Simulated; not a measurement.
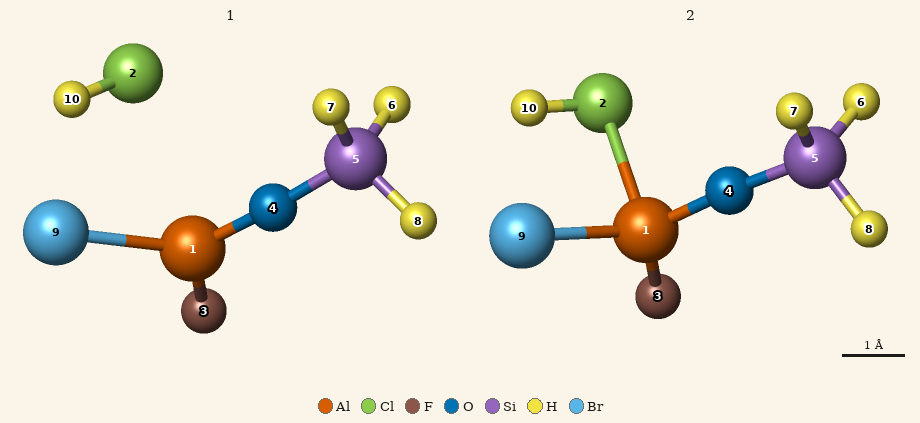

Two geometries of AlSiH4OBrClF, drawn at one scale. One is the start of a relaxation, the other its converged end. Style: ball-and-stick. Shown at a tilt.

All numbers below come from an electronic-structure code, RKS B3LYP/def2-SVP. Settings: no spin polarisation; force threshold 0.03 eV/Å; at most 50 steps.

### Which one is relaxed?

Structure 2 is the relaxed one. The run was meant to prepare an end point of a later path (reaction) calculation, from a guessed geometry; whether the relaxed structure still is that end point isn't judged here. Cl2 moves most after the best rigid fit: 0.52 Å. By element the largest moves are Cl 0.52 Å, Al 0.33 Å, O 0.31 Å, F 0.26 Å, H 0.21 Å, Br 0.21 Å. Near-neighbour distances that change, for instance: Al1–Cl2 3.423 → 2.607 Å, Al1–Br9 2.371 → 2.277 Å, Cl2–H10 1.338 → 1.301 Å, Al1–O4 1.673 → 1.686 Å. New bonds form, among them: Al1–Cl2 (3.42 → 2.61 Å). Among the angles between lasting bonds that change: Al1–O4–Si5 171.4° → 176.1°, F3–Al1–O4 122.6° → 119.5°. Over 12 geometry steps the energy falls by 0.273 eV. The largest force component goes from 1.1 to 0.019 eV/Å. Cost: 46 s on 4 threads of Arm Neoverse V2, on a shared host, peak memory 0.38 GiB.

Limits of the set-up: the start holds two separate molecules, 2.8 Å apart at their closest, whose relative position is a soft coordinate and is computed without a dispersion correction.
